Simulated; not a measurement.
# Dielectric response of CaO (110) films

How well do thin rocksalt CaO (110) films screen a perpendicular field?

Calculated with an electronic-structure code; plane-wave DFT, PBE, built-in PAW, in the first sound run; inputs show where later runs differ.

**1. Starting point**

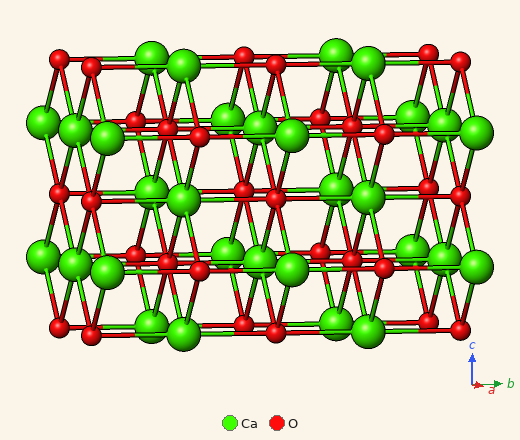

The cell as given, from the side, with the c axis up (calcium green, oxygen red). 2×2×1 cells are drawn. Some periodic images of atoms are drawn too.

The cell holds 10 atoms: 5 Ca and 5 O. Cell: a = 3.401 Å, b = 4.810 Å, c = 24.802 Å, α = 90.0°, β = 90.0°, γ = 90.0°. It derives from CaO (rocksalt CaO). Vacuum lies along c.

**2. Relaxing the film, 10 atoms, units 5**

The structure is relaxed first, because levels and dipoles at a surface follow the positions of the outer atoms.

File input.yaml:

```yaml
crystal:
  lattice:
    - [3.40118362, 0.0, 0.0]
    - [0.0, 4.81, 0.0]
    - [0.0, 0.0, 24.802367235]
  atoms:
    - { symbol: Ca, position: [0.5, 0.5, 0.3628685889] }
    - { symbol: O, position: [0.5, 0.0, 0.3628685889] }
    - { symbol: Ca, position: [0.0, 0.0, 0.4314342945] }
    - { symbol: O, position: [0.0, 0.5, 0.4314342945] }
    - { symbol: Ca, position: [0.5, 0.5, 0.5] }
    - { symbol: O, position: [0.5, 0.0, 0.5] }
    - { symbol: Ca, position: [0.0, 0.0, 0.5685657055] }
    - { symbol: O, position: [0.0, 0.5, 0.5685657055] }
    - { symbol: Ca, position: [0.5, 0.5, 0.6371314111] }
    - { symbol: O, position: [0.5, 0.0, 0.6371314111] }
kpoints:
  mp_grid: { grid: [8, 6, 1] }
hamiltonian:
  xc: pbe
scf:
  occupations: { method: fixed }
  convergence: { dr2_threshold: 1.0e-09 }
efield:
  axis: 3
  dipole_correction: true
  ramp_position: 0.97
  ramp_width: 0.06
relax:
  f_tol: 0.003
  max_steps: 100
output:
  write_potential: true
  write_density: true
  volumetric_format: npy
```

On the command line:

```
$ dft run input.yaml --threads 4 --pin off --max-ram 16384MiB --backend cpu --events-out ev --progress --plain --runs-dir out
```

Numbers of over 12 decimals in the logs are rounded to 6 here.

The program printed:

```text
Engine: dft, aarch64-unknown-linux-gnu
Pseudopotentials: kind: paw
Pseudopotential: Ca, paw, valence charge 10, recommended cutoff 420 eV (normal), Ca.paw
Pseudopotential: O, paw, valence charge 6, recommended cutoff 420 eV (normal), O.paw
Functional definition: PBE
  parameter kappa = 0.804
  parameter beta = 0.066725
  exchange = pbe_x(kappa = kappa, mu = beta*pi^2/3)
  correlation = pbe_c(beta = beta)
Crystal: 10 atoms, lattice volume = 405.759 Å³
Basis set: ecut = 420 eV, 7901 PW (Γ), exchange–correlation on 48×72×360 points (8 copies of the dense FFT grid, shifted against one another)
Bands: 50, of which v1, the nominal top of the filled ones, is band 40 counted from 1 (39 counted from 0)
Symmetry: 4 space group operations
k-points: 20 of 48
Non-local potential: Ca, projectors of the file, l = 0: 3, l = 1: 2, l = 2: 2
Non-local potential: O, projectors of the file, l = 0: 2, l = 1: 2, l = 2: 1
PAW form: soft (Blöchl's): semilocal exchange-correlation on the pseudo side does not see the compensation charge
PAW one-centre angular grid: Ca, 110 points (default); XC on 64 Gauss nodes
PAW one-centre angular grid: O, 110 points (default); XC on 64 Gauss nodes
Initial density: superposition of atomic densities (neutral atoms: chi_scale 0, normalization atom), corrected by the library's trained network
Initial wavefunctions: pseudopotential atomic-orbital guess
Functional: x = pbe(κ = 0.804, μ = 0.219515), c = pbe(β = 0.066725)
SCF iter   1: F=—  HF=-11935.254537 eV  |F-HF|=—  |Δ(HF+E_count)|=         —  Δρ=1.32e-3  dr2=1.02e-2  ethr=1.77e-3  p=0.000 e·Å  D=7.37e-14 V/Å  ΔV_dip=-0.00 eV  dr2_dipole=1.69e-9  V_vac-E_F(+/−)=3.68/3.68 eV  ⟨swp⟩=6.7  Hψ=4184  notcnv=0  defer=154
efield: sawtooth ramp at fractional position 0.9700 (set: `efield.ramp_position`, or a place that a band, a saddle search or an elastic batch's reference lends), width 0.0600; the density the first Hamiltonian is built on has a dipole p = 0.000 e·Å; the dipole correction subtracts the counter field D = 7.37e-14 V/Å, which shifts the + side's vacuum level by -0.00 eV against the − side's; the planar-averaged density in the ramp window peaks in size at 7.3e-6 e/Å³
preconditioner: auto → Resta (q_TF=auto, 2.081 Å⁻¹)  ε∞=1.9  [insulator: Δε(μ)=1.784 eV  Ē_g=16.050 eV  n_scr=56 (ndim 8)  ℏωp=15.4 eV  f_vac=0.605  ε∞_Penn≈1.9  vacuum switching on, ρ_ref=1.9e-2 e/Å³]
SCF iter   2: F=—  HF=-11935.261036 eV  |F-HF|=—  |Δ(HF+E_count)|=   6.50e-3  Δρ=1.39e-3  dr2=7.01e-3  ethr=1.27e-5  p=-0.000 e·Å  D=-1.07e-5 V/Å  ΔV_dip=0.00 eV  dr2_dipole=1.60e-9  V_vac-E_F(+/−)=3.48/3.48 eV  ⟨swp⟩=4.3  Hψ=2194  notcnv=0  defer=159
density mixer auto → msr1: gapped (density of states about μ 0.06 of a free-electron gas's, 56 screened modes)
SCF iter   3: F=—  HF=-11935.260385 eV  |F-HF|=—  |Δ(HF+E_count)|=   6.51e-4  Δρ=2.77e-4  dr2=4.45e-4  ethr=8.76e-6  p=-0.000 e·Å  D=-4.98e-6 V/Å  ΔV_dip=0.00 eV  dr2_dipole=2.41e-10  V_vac-E_F(+/−)=3.51/3.51 eV  ⟨swp⟩=2.4  Hψ=1342  notcnv=0  defer=160
SCF iter   4: F=—  HF=-11935.261677 eV  |F-HF|=—  |Δ(HF+E_count)|=   1.29e-3  Δρ=2.14e-4  dr2=1.78e-4  ethr=5.56e-7  p=0.000 e·Å  D=5.81e-6 V/Å  ΔV_dip=-0.00 eV  dr2_dipole=4.52e-10  V_vac-E_F(+/−)=3.44/3.44 eV  ⟨swp⟩=2.9  Hψ=1561  notcnv=0  defer=160
SCF iter   5: F=—  HF=-11935.261674 eV  |F-HF|=—  |Δ(HF+E_count)|=   3.13e-6  Δρ=5.68e-5  dr2=1.30e-5  ethr=2.23e-7  p=0.000 e·Å  D=2.40e-6 V/Å  ΔV_dip=-0.00 eV  dr2_dipole=6.97e-11  V_vac-E_F(+/−)=3.43/3.43 eV  ⟨swp⟩=2.0  Hψ=1340  notcnv=0  defer=160
SCF iter   6: F=—  HF=-11935.261679 eV  |F-HF|=—  |Δ(HF+E_count)|=   4.94e-6  Δρ=1.94e-5  dr2=1.33e-6  ethr=1.63e-8  p=-0.000 e·Å  D=-5.45e-7 V/Å  ΔV_dip=0.00 eV  dr2_dipole=8.31e-12  V_vac-E_F(+/−)=3.43/3.43 eV  ⟨swp⟩=2.0  Hψ=1282  notcnv=0  defer=155
SCF iter   7: F=—  HF=-11935.261760 eV  |F-HF|=—  |Δ(HF+E_count)|=   8.16e-5  Δρ=1.33e-5  dr2=6.75e-7  ethr=1.67e-9  p=0.000 e·Å  D=4.90e-7 V/Å  ΔV_dip=-0.00 eV  dr2_dipole=5.27e-12  V_vac-E_F(+/−)=3.43/3.43 eV  ⟨swp⟩=2.0  Hψ=1348  notcnv=0  defer=154
SCF iter   8: F=—  HF=-11935.261760 eV  |F-HF|=—  |Δ(HF+E_count)|=   1.03e-7  Δρ=3.00e-6  dr2=3.67e-8  ethr=8.44e-10  p=0.000 e·Å  D=1.35e-7 V/Å  ΔV_dip=-0.00 eV  dr2_dipole=3.05e-13  V_vac-E_F(+/−)=3.43/3.43 eV  ⟨swp⟩=2.0  Hψ=1248  notcnv=0  defer=154
SCF iter   9: F=—  HF=-11935.261761 eV  |F-HF|=—  |Δ(HF+E_count)|=   1.27e-7  Δρ=8.91e-7  dr2=2.61e-9  ethr=4.59e-11  p=-0.000 e·Å  D=-1.04e-7 V/Å  ΔV_dip=0.00 eV  dr2_dipole=6.30e-14  V_vac-E_F(+/−)=3.43/3.43 eV  ⟨swp⟩=2.0  Hψ=1458  notcnv=0  defer=155
SCF iter  10: F=-11935.261761 eV  HF=-11935.261761 eV  |F-HF|=3.15e-10  |Δ(HF+E_count)|=   5.82e-9  Δρ=2.05e-7  dr2=1.00e-10  ethr=1.25e-12  p=-0.000 e·Å  D=-2.50e-8 V/Å  ΔV_dip=0.00 eV  dr2_dipole=5.74e-14  V_vac-E_F(+/−)=3.43/3.43 eV  ⟨swp⟩=8.3  Hψ=5815  notcnv=0
SCF 1 converged in 10 iterations: F = -11935.261761 eV  dr2 = 1.00e-10
  greatest PAW one-centre occupation: 0.995 electrons in one spin orbital (limit 2), on the Ca atom at site 6 (counted from 0), in its partial waves of l = 0
relax step   1: F+E_penalty+E_count = -11935.26176053 eV  Δ(F+E_penalty+E_count) = +0.000e0 eV  max|allowed force component| = 9.321e-1 eV/Å  Δτ_max = 0.0000 Å  (10 SCF iters, accepted)
Initial density: handed on by an earlier stage of this run
Initial wavefunctions: those handed on with the density
iter 1 solved again at ethr=4.58e-4 eV; its pass at ethr=3.10e-3 eV (dr2=3.67e-1 eV) is discarded
SCF iter   1: F=—  HF=-11935.598449 eV  |F-HF|=—  |Δ(HF+E_count)|=         —  Δρ=7.06e-3  dr2=3.64e-1  ethr=4.58e-4  p=-0.000 e·Å  D=-2.50e-8 V/Å  ΔV_dip=0.00 eV  dr2_dipole=2.04e-12  V_vac-E_F(+/−)=3.81/3.81 eV  ⟨swp⟩=1.2  Hψ=4128  notcnv=0  defer=130
efield: sawtooth ramp at fractional position 0.9700 (set: `efield.ramp_position`, or a place that a band, a saddle search or an elastic batch's reference lends), width 0.0600; the density the first Hamiltonian is built on has a dipole p = -0.000 e·Å; the dipole correction subtracts the counter field D = -2.50e-8 V/Å, which shifts the + side's vacuum level by +0.00 eV against the − side's; the planar-averaged density in the ramp window peaks in size at 1.7e-6 e/Å³
preconditioner: auto → Resta (q_TF=auto, 2.081 Å⁻¹)  ε∞=1.9  [insulator: Δε(μ)=2.666 eV  Ē_g=16.169 eV  n_scr=56 (ndim 8)  ℏωp=15.4 eV  f_vac=0.616  ε∞_Penn≈1.9  vacuum switching on, ρ_ref=1.9e-2 e/Å³]
[...]
SCF iter   9: F=—  HF=-11935.514119 eV  |F-HF|=—  |Δ(HF+E_count)|=   4.27e-8  Δρ=1.85e-6  dr2=1.16e-8  ethr=5.67e-11  p=-0.000 e·Å  D=-7.78e-8 V/Å  ΔV_dip=0.00 eV  dr2_dipole=1.45e-14  V_vac-E_F(+/−)=3.36/3.36 eV  ⟨swp⟩=2.0  Hψ=1291  notcnv=0  defer=102  κ⁻¹=4.1e-7(r=8)
SCF iter  10: F=-11935.514119 eV  HF=-11935.514119 eV  |F-HF|=7.59e-10  |Δ(HF+E_count)|=   7.86e-9  Δρ=5.68e-7  dr2=7.94e-10  ethr=1.25e-12  p=-0.000 e·Å  D=-5.73e-8 V/Å  ΔV_dip=0.00 eV  dr2_dipole=5.84e-15  V_vac-E_F(+/−)=3.36/3.36 eV  ⟨swp⟩=6.2  Hψ=6225  notcnv=0
SCF 3 converged in 10 iterations: F = -11935.514119 eV  dr2 = 7.94e-10
relax step   3: F+E_penalty+E_count = -11935.51411874 eV  Δ(F+E_penalty+E_count) = -8.546e-3 eV  max|allowed force component| = 2.268e-1 eV/Å  Δτ_max = 0.0813 Å  (10 SCF iters, accepted)
[...]
relax step   4: F+E_penalty+E_count = -11935.52870084 eV  Δ(F+E_penalty+E_count) = -1.458e-2 eV  max|allowed force component| = 2.420e-2 eV/Å  Δτ_max = 0.0273 Å  (10 SCF iters, accepted)
[...]
relax step   5: F+E_penalty+E_count = -11935.52878137 eV  Δ(F+E_penalty+E_count) = -8.053e-5 eV  max|allowed force component| = 1.088e-2 eV/Å  Δτ_max = 0.0046 Å  (8 SCF iters, accepted)
SCF iter   1: F=—  HF=-11935.528713 eV  |F-HF|=—  |Δ(HF+E_count)|=         —  Δρ=3.15e-5  dr2=4.08e-6  ethr=6.89e-8  p=-0.000 e·Å  D=-2.92e-8 V/Å  ΔV_dip=0.00 eV  dr2_dipole=6.79e-15  V_vac-E_F(+/−)=3.52/3.52 eV  ⟨swp⟩=3.0  Hψ=1999  notcnv=0  defer=144
efield: sawtooth ramp at fractional position 0.9700 (set: `efield.ramp_position`, or a place that a band, a saddle search or an elastic batch's reference lends), width 0.0600; the density the first Hamiltonian is built on has a dipole p = -0.000 e·Å; the dipole correction subtracts the counter field D = -2.92e-8 V/Å, which shifts the + side's vacuum level by +0.00 eV against the − side's; the planar-averaged density in the ramp window peaks in size at 4.0e-6 e/Å³
preconditioner: auto → Resta (q_TF=auto, 2.081 Å⁻¹)  ε∞=2.0  [insulator: Δε(μ)=2.009 eV  Ē_g=15.820 eV  n_scr=56 (ndim 8)  ℏωp=15.4 eV  f_vac=0.613  ε∞_Penn≈2.0  vacuum switching on, ρ_ref=1.8e-2 e/Å³]
SCF iter   2: F=—  HF=-11935.528791 eV  |F-HF|=—  |Δ(HF+E_count)|=   7.89e-5  Δρ=1.70e-5  dr2=1.10e-6  ethr=5.10e-9  p=-0.000 e·Å  D=-7.83e-9 V/Å  ΔV_dip=0.00 eV  dr2_dipole=1.12e-15  V_vac-E_F(+/−)=3.52/3.52 eV  ⟨swp⟩=2.0  Hψ=1500  notcnv=0  defer=72  κ⁻¹=1.0e0(r=1)
density mixer auto → broyden: gapped, where msr1 would fit the directions that read negative (density of states about μ 0.04 of a free-electron gas's, 56 screened modes)
SCF iter   3: F=—  HF=-11935.528791 eV  |F-HF|=—  |Δ(HF+E_count)|=   1.30e-7  Δρ=1.10e-5  dr2=4.13e-7  ethr=1.38e-9  p=-0.000 e·Å  D=-1.47e-8 V/Å  ΔV_dip=0.00 eV  dr2_dipole=1.10e-15  V_vac-E_F(+/−)=3.52/3.52 eV  ⟨swp⟩=2.0  Hψ=1278  notcnv=0  defer=72  κ⁻¹=1.3e-1(r=2)
SCF iter   4: F=—  HF=-11935.528791 eV  |F-HF|=—  |Δ(HF+E_count)|=   3.35e-8  Δρ=2.48e-6  dr2=1.69e-8  ethr=5.16e-10  p=-0.000 e·Å  D=-8.06e-9 V/Å  ΔV_dip=0.00 eV  dr2_dipole=7.98e-15  V_vac-E_F(+/−)=3.52/3.52 eV  ⟨swp⟩=2.0  Hψ=1276  notcnv=0  defer=72  κ⁻¹=6.3e-3(r=3)
SCF iter   5: F=—  HF=-11935.528791 eV  |F-HF|=—  |Δ(HF+E_count)|=   7.31e-9  Δρ=7.82e-7  dr2=1.85e-9  ethr=2.11e-11  p=0.000 e·Å  D=2.40e-8 V/Å  ΔV_dip=-0.00 eV  dr2_dipole=1.41e-15  V_vac-E_F(+/−)=3.52/3.52 eV  ⟨swp⟩=2.0  Hψ=1350  notcnv=0  defer=72  κ⁻¹=1.1e-3(r=4)
SCF iter   6: F=-11935.528791 eV  HF=-11935.528791 eV  |F-HF|=2.18e-11  |Δ(HF+E_count)|=   1.04e-9  Δρ=3.35e-7  dr2=3.84e-10  ethr=1.25e-12  p=0.000 e·Å  D=1.65e-8 V/Å  ΔV_dip=-0.00 eV  dr2_dipole=4.65e-16  V_vac-E_F(+/−)=3.52/3.52 eV  ⟨swp⟩=7.4  Hψ=5495  notcnv=0
SCF 6 converged in 6 iterations: F = -11935.528791 eV  dr2 = 3.84e-10
relax step   6: F+E_penalty+E_count = -11935.52879132 eV  Δ(F+E_penalty+E_count) = -9.954e-6 eV  max|allowed force component| = 7.787e-4 eV/Å  Δτ_max = 0.0009 Å  (6 SCF iters, accepted)
NSCF: frozen V_eff on 20 k-points
the search or the solves at the SCF's close seem to have found levels that the self-consistency loop had missed (the run counts 1). By its estimate they hold under 1e-12 electrons; where the run keeps them, the occupations were computed again with them
WARN: The output density's exchange-correlation potential varies sharply where the density is thin. Do not read a vacuum level from v_tot or v_xc, or from such a field of the output density. On a cell that repeats whose density bears no net charge and no dipole along the vacuum's axis use v_es (v_loc + v_h of the components); under efield.dipole_correction with no amplitude use v_es + v_field, which holds any externa [...]
SCF converged after 6 iterations
Stability not checked: this state was not tested for a lower state beside it, because the mixer in use, unlike msr1, does not test its closes by its own steps (another_mixer; see scf.mixing.algorithm and scf.lower_state_search)
Free energy (F): -11935.528791 eV
Harris-Foulkes:  -11935.528791 eV  (|F-HF|=2.18e-11)
Internal energy: -11935.528791 eV  (E = F + TS)
E sigma→0 (E₀):  -11935.528791 eV
Fermi energy:    0.573079 eV
Dipole field:    D = -0.000000 V/Å  (p = -0.000000 e·Å, saw-weighted, corrected)
Work function:   Φ+ = 3.5202 eV   Φ− = 3.5202 eV
Levels:          The Fermi level and band energies are counted from a zero that moves with the ramp; work functions are not
--- Per-component energies (eV) ---
  E_band       = -1135.009207
  E_kinetic    = 2275.608829
  E_local      = -69311.193734  (includes V_loc(G=0)·N_el)
  E_nonlocal   = 557.637358
  E_hartree    = 33590.506157
  E_xc         = -1064.096659
  E_vxc        = -1338.479102  (∫ρ·V_xc dr)
  E_paw        = -5080.913771  (= ΣΔE_a)
  E_vpaw       = -499.607569  (= ΣTr[D̂ρ^β])
  E_aug_tail   = 0.012054  (compensation charges beyond the density's cutoff)
  E_efield     = 0.000000  (sawtooth field / dipole correction)
  E_vefield    = 0.000000  (∫n·V_field dr)
  E_ewald      = 27096.910974
  E_smearing   = -0.000000  (= −TS)
  E_closure    = -0.000000  (closes the sum)
  Σ components = -11935.528791   (vs F -11935.528791, Δ=0.00e0)
--- Forces (eV/Å), atoms counted from 1 ---
  atom   1  Ca     0.00000000     0.00000000     0.00077865
  atom   2  O      0.00000000     0.00000000     0.00007284
  atom   3  Ca     0.00000000     0.00000000    -0.00019426
  atom   4  O      0.00000000     0.00000000    -0.00065348
  atom   5  Ca     0.00000000     0.00000000    -0.00000035
  atom   6  O      0.00000000     0.00000000     0.00000034
  atom   7  Ca     0.00000000     0.00000000     0.00019404
  atom   8  O      0.00000000     0.00000000     0.00065377
  atom   9  Ca     0.00000000     0.00000000    -0.00077868
  atom  10  O      0.00000000     0.00000000    -0.00007286
  max |Σ_I F_I| component: 1.17e-8 eV/Å
--- Band table (eV; the first three rows and the last of 20) ---
  k-point 0: bands = [... 36 lower, 0.0441, 0.1602, 0.3617, 0.5731, 2.5806, 2.7545, 3.6303, 4.1226, ... 6 higher]
  k-point 1: bands = [... 36 lower, -0.3155, 0.1503, 0.3269, 0.5341, 2.7404, 2.8778, 3.7096, 4.2974, ... 6 higher]
  k-point 2: bands = [... 36 lower, -0.4099, 0.1088, 0.2600, 0.4603, 3.0772, 3.1784, 3.8851, 4.7753, ... 6 higher]
  k-point 19: bands = [... 36 lower, -0.5036, -0.4287, -0.0308, -0.0303, 4.4459, 4.4523, 5.7745, 5.8042, ... 6 higher]
--- Relaxed structure (6 steps of the walk, 6 accepted, 0 SCFs on fresh bases) ---
  F+E_penalty+E_count = -11935.52879132 eV   max|allowed force component| = 7.787e-4 eV/Å
  atoms:
    - { symbol: Ca, position: [0.5, 0.5, 0.366471] }
    - { symbol: O, position: [0.5, 0.0, 0.367330] }
    - { symbol: Ca, position: [0.0, 0.0, 0.428539] }
    - { symbol: O, position: [0.0, 0.5, 0.428248] }
    - { symbol: Ca, position: [0.5, 0.5, 0.500000] }
    - { symbol: O, position: [0.5, 0.0, 0.500000] }
    - { symbol: Ca, position: [0.0, 0.0, 0.571461] }
    - { symbol: O, position: [0.0, 0.5, 0.571752] }
    - { symbol: Ca, position: [0.5, 0.5, 0.633529] }
    - { symbol: O, position: [0.5, 0.0, 0.632670] }
```

The job ended after 52 s (4 threads of Arm Neoverse V2, shared host; peak memory 0.87 GiB; 3.3 min of CPU time).

The steps of the relaxation:

| step | energy less that of the first step (eV) | largest force component (eV/Å) |
| --- | --- | --- |
| 1 | 0.0000 | 0.9321 |
| 2 | -0.2438 | 0.2871 |
| 3 | -0.2524 | 0.2268 |
| 4 | -0.2669 | 0.0242 |
| 5 | -0.2670 | 0.0109 |
| 6 | -0.2670 | 0.0008 |

The run keeps the 4 symmetry operations that it works with, so distortions that break them were not tested.

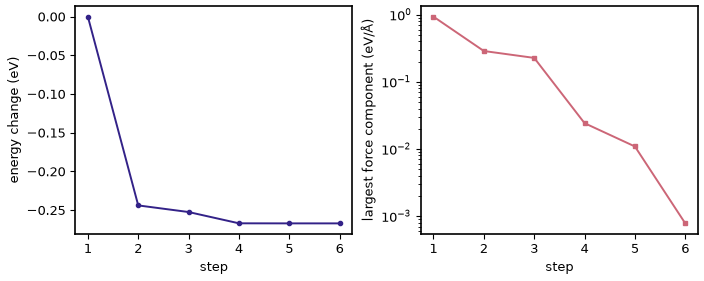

Energy and largest force along the relaxation.

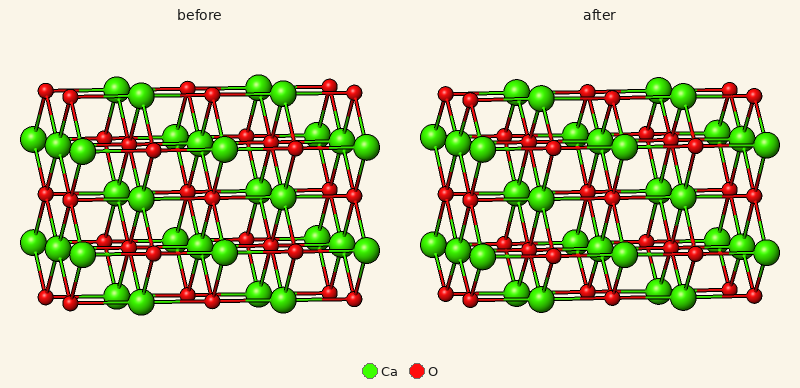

Before and after, at one scale.

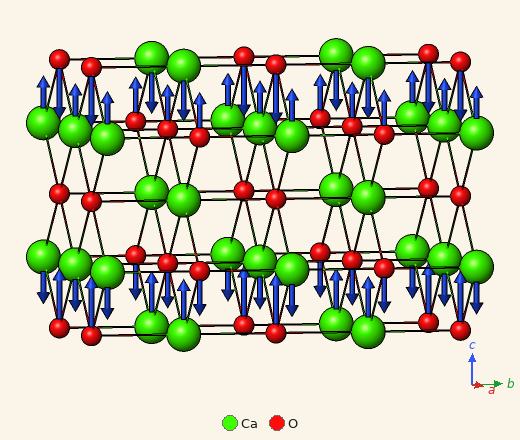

Displacements in the relaxation, exaggerated; the longest in the cell stands for 0.11 Å. 2×2×1 cells are drawn. Some periodic images of atoms are drawn too.

The atoms that moved most (Å):

| atom | dx | dy | dz | length |
| --- | --- | --- | --- | --- |
| O2 | 0.000 | 0.000 | 0.111 | 0.111 |
| O10 | 0.000 | 0.000 | -0.111 | 0.111 |
| Ca1 | 0.000 | 0.000 | 0.089 | 0.089 |
| Ca9 | 0.000 | 0.000 | -0.089 | 0.089 |
| O4 | 0.000 | 0.000 | -0.079 | 0.079 |
| O8 | 0.000 | 0.000 | 0.079 | 0.079 |
| Ca7 | 0.000 | 0.000 | 0.072 | 0.072 |
| Ca3 | 0.000 | 0.000 | -0.072 | 0.072 |

This step gave:

```
gap on the k-mesh             : 2.008 eV
dipole along the normal       : -8.73e-9 e·Å
ionisation energy, upper face : 3.520 eV
electron affinity, upper face : 1.513 eV
```

Running mean over 1.701 Å of the planar mean; the ramp of the sawtooth is left out. The electron's electrostatic potential energy less the highest filled level by z:

| z (Å) | electron's electrostatic potential energy less the highest filled level (eV) |
| --- | --- |
| 4 | 3.52 |
| 5 | 3.52 |
| 6 | 3.50 |
| 7 | 3.34 |
| 8 | 1.00 |
| 9 | -4.24 |
| 10 | -5.59 |
| 11 | -4.39 |
| 12 | -4.37 |
| 13 | -4.24 |
| 14 | -4.57 |
| 15 | -5.62 |
| 16 | -3.70 |
| 17 | 2.00 |
| 18 | 3.41 |
| 19 | 3.51 |
| 20 | 3.52 |
| 21 | 3.52 |

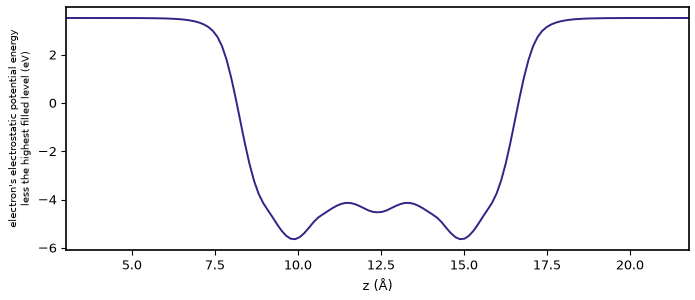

Electron's electrostatic potential energy less the highest filled level, plotted against z.

The relaxation took 6 steps and lowered the energy by 0.27 eV; the largest force on the free atoms ends at 7.8e-4 eV/Å.

The gap is 2.01 eV, with the valence edge 3.52 eV and the conduction edge 1.51 eV under the upper vacuum level.

[end of part 1 of 7]

[Logs are printed without paths, hosts, clocks, repeated set-up lines and the standing remarks that a program may print on its own settings, such as how far it seeks lower states.]

[Hosts, paths, dates, database ids (printed as entryN), source tags and the programs' standing remarks are cut or masked in the printed files.]

[Maps of the electrostatic potential energy from the program leave out the sawtooth potential of an applied field or a dipole correction, so their vacuum need not be flat; planar profiles and work functions include it.]
